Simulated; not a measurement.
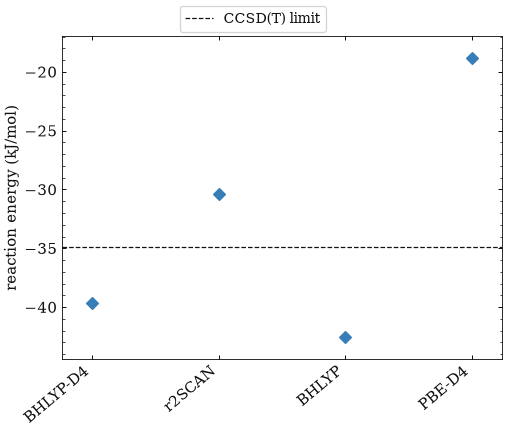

Electronic reaction energy of CH₈GeSSi ([SiH3][GeH2][CH2]S) + BSiNH₆ (B[SiH2]N) → BSi₂NH₈ (B[SiH2]N[SiH3]) + CH₆GeS (S[CH2][GeH3]) (SMILES in brackets) at several levels (functionals in def2-TZVPP unless a basis is named), isolated molecules at PBE0-D4 triple-zeta geometries, minima by their frequencies, no zero-point or thermal terms. The line is frozen-core CCSD(T) at the basis limit (MP2 extrapolated from triple and quadruple zeta, plus CCSD(T) less MP2 in a smaller set). No dispersion term is added to r2SCAN and BHLYP.

**Which level comes closest to the line (CCSD(T) limit), and which misses most?**

Closest r2SCAN (−30.4 kJ/mol), against −34.9 kJ/mol; farthest PBE-D4 (−18.9 kJ/mol).

**What range do the values span, the line included?**

From −42.6 kJ/mol (BHLYP) to −18.9 kJ/mol (PBE-D4).

Note: no scalar relativity up to krypton; outer-core shells are correlated without core-valence functions, which makes the correlated values less sure; one conformer of each flexible molecule.
